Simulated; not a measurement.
# r2SCAN/cc-pVDZ run of C5H7N (2-methyl-1H-pyrrole)

What is the vertical ionisation energy of C5H7N (2-methyl-1H-pyrrole) at r2SCAN/cc-pVDZ? 

The calculation is run with an electronic-structure code.

40 further runs of the same task are left out: 40 set aside as unsound or not needed. Runs told in other sessions of the task aren't counted.

## 1. The structure to begin with

C5H7N: 13 atoms, total charge 0, spin state singlet. As SMILES, `Cc1ccc[nH]1`. Geometry: relaxed at PBE0-D4/def2-TZVP.

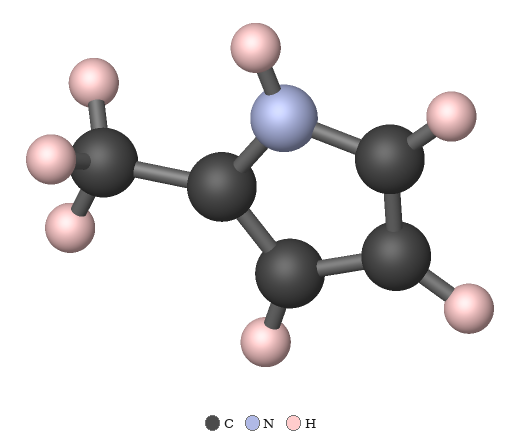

Viewed from a chosen angle; carbon dark grey, nitrogen light blue, hydrogen pink.

## 2. A single-point energy at r2SCAN/cc-pVDZ

molecule.yaml

```yaml
crystal:
  periodic: [false, false, false]
  atoms:
    - {symbol: C, position_ang: [-0.349910, -0.743020, 1.739150]}
    - {symbol: C, position_ang: [-0.027810, -0.213960, 0.390360]}
    - {symbol: C, position_ang: [0.946110, -0.570620, -0.509790]}
    - {symbol: C, position_ang: [0.809510, 0.259290, -1.651460]}
    - {symbol: C, position_ang: [-0.244690, 1.100250, -1.416530]}
    - {symbol: "N", position_ang: [-0.741230, 0.802960, -0.178710]}
    - {symbol: H, position_ang: [0.342250, -1.545050, 1.995040]}
    - {symbol: H, position_ang: [-1.364040, -1.152820, 1.788600]}
    - {symbol: H, position_ang: [-0.265600, 0.026450, 2.513510]}
    - {symbol: H, position_ang: [1.678550, -1.348750, -0.358060]}
    - {symbol: H, position_ang: [1.415820, 0.241350, -2.543370]}
    - {symbol: H, position_ang: [-0.678780, 1.878880, -2.022560]}
    - {symbol: H, position_ang: [-1.520190, 1.265030, 0.253820]}
basis:
  gaussian:
    orbitals: cc-pVDZ
hamiltonian:
  xc: {name: r2SCAN}
accuracy: high
output: {orbitals: {seedname: orbitals}}
```

The run is started by

```sh
$ dft run molecule.yaml --threads 1 --pin off --max-ram 3480MiB --events-out events.jsonl --progress --plain --runs-dir runs
```

What it wrote:

```text
Warning: RAYON_NUM_THREADS=1 ignored (pool sized by the plan → 1); use --threads N
Functional definition: r2SCAN
  name "r2SCAN"
  parameter k0 = 0.174
  parameter k1 = 0.065
  parameter a1 = 4.9479
  exchange = r2scan_x(k0 = k0, k1 = k1, a1 = a1)
  correlation = r2scan_c
2900 factors; integrals over basis functions are off by at most 2.9e-9 eV
mean field evaluation 1: about -6775.2768 eV, gradient 6.2e1 eV
mean field evaluation 2: about -6769.5501 eV, gradient 7.9e1 eV
mean field evaluation 4: about -6785.2910 eV, gradient 6.5e0 eV
mean field evaluation 8: about -6785.3999 eV, gradient 1.9e-1 eV
mean field evaluation 16: about -6785.4000 eV, gradient 2.5e-5 eV
mean field -6785.40001647 eV, -249.3588512958 hartree, gradient 2.9e-8 eV, S^2 0.000000; 0 other end points of the search recorded, 0 dependent functions left out
reference -6785.40001729 eV, -249.3588513260 hartree; 22, 22 occupied and 97, 97 virtual orbitals, 2900 factors
Total energy: -6785.40001729 eV, -249.3588513260 hartree
```

Run time: 23 s. Hardware: 1 thread of Arm Neoverse V1, shared host; peak memory 0.47 GiB.

## 3. The doublet cation at the same level

input.yaml

```yaml
basis:
  gaussian:
    orbitals: cc-pVDZ
crystal:
  periodic: [false, false, false]
  atoms:
    - symbol: C
      position_ang: [-0.349910, -0.743020, 1.739150]
    - symbol: C
      position_ang: [-0.027810, -0.213960, 0.390360]
    - symbol: C
      position_ang: [0.946110, -0.570620, -0.509790]
    - symbol: C
      position_ang: [0.809510, 0.259290, -1.651460]
    - symbol: C
      position_ang: [-0.244690, 1.100250, -1.416530]
    - symbol: N
      position_ang: [-0.741230, 0.802960, -0.178710]
    - symbol: H
      position_ang: [0.342250, -1.545050, 1.995040]
    - symbol: H
      position_ang: [-1.364040, -1.152820, 1.788600]
    - symbol: H
      position_ang: [-0.265600, 0.026450, 2.513510]
    - symbol: H
      position_ang: [1.678550, -1.348750, -0.358060]
    - symbol: H
      position_ang: [1.415820, 0.241350, -2.543370]
    - symbol: H
      position_ang: [-0.678780, 1.878880, -2.022560]
    - symbol: H
      position_ang: [-1.520190, 1.265030, 0.253820]
total_charge: 1
magnetization:
  spin_polarized: true
  initial_magnetization: 1
hamiltonian:
  xc: {name: r2SCAN}
accuracy: high
output: {orbitals: {seedname: orbitals}}
```

The run is started by

```sh
$ dft run input.yaml --threads 1 --pin off --max-ram 3480MiB --events-out events.jsonl --progress --plain --runs-dir runs
```

What it wrote (excerpt; [...] marks lines left out):

```text
Warning: RAYON_NUM_THREADS=1 ignored (pool sized by the plan → 1); use --threads N
[... 7 set-up lines as earlier in the session ...]
2900 factors; integrals over basis functions are off by at most 2.9e-9 eV
mean field evaluation 1: about -6764.6854 eV, gradient 5.1e1 eV
mean field evaluation 2: about -6758.4209 eV, gradient 6.3e1 eV
mean field evaluation 4: about -6777.5231 eV, gradient 6.4e0 eV
mean field evaluation 8: about -6777.7449 eV, gradient 1.4e-1 eV
mean field evaluation 16: about -6777.7450 eV, gradient 8.8e-4 eV
mean field evaluation 32: about -6776.4723 eV, gradient 7.7e0 eV
mean field -6777.74504815 eV, -249.0775363988 hartree, gradient 6.2e-8 eV, S^2 0.763886; 3 other end points of the search recorded, 0 dependent functions left out
reference -6777.74505020 eV, -249.0775364744 hartree; 22, 21 occupied and 97, 98 virtual orbitals, 2900 factors
Total energy: -6777.74505020 eV, -249.0775364744 hartree
```

Wall time 45 s (1 thread of Arm Neoverse V1, shared host); peak memory 0.66 GiB.

## 4. Results

Level: r2SCAN/cc-pVDZ.

| quantity | value |
| --- | --- |
| singlet C5H7N: total energy | -249.35885 Eh |
| singlet C5H7N: HOMO energy | -4.80 eV |
| singlet C5H7N: LUMO energy | 0.64 eV |
| singlet C5H7N: HOMO–LUMO gap | 5.44 eV |
| doublet cation: total energy | -249.07754 Eh |
| doublet cation: HOMO energy (highest over α and β) | -12.11 eV |
| doublet cation: LUMO energy (lowest over α and β) | -10.45 eV |
| doublet cation: ⟨S²⟩ | 0.764 |
| vertical ionisation energy (to the doublet cation) | 7.655 eV |

What this shows: Removing an electron at fixed nuclei costs 7.65 eV (739 kJ/mol). −ε(HOMO) before ionisation, 4.80 eV, is 2.85 eV below this ionisation energy.
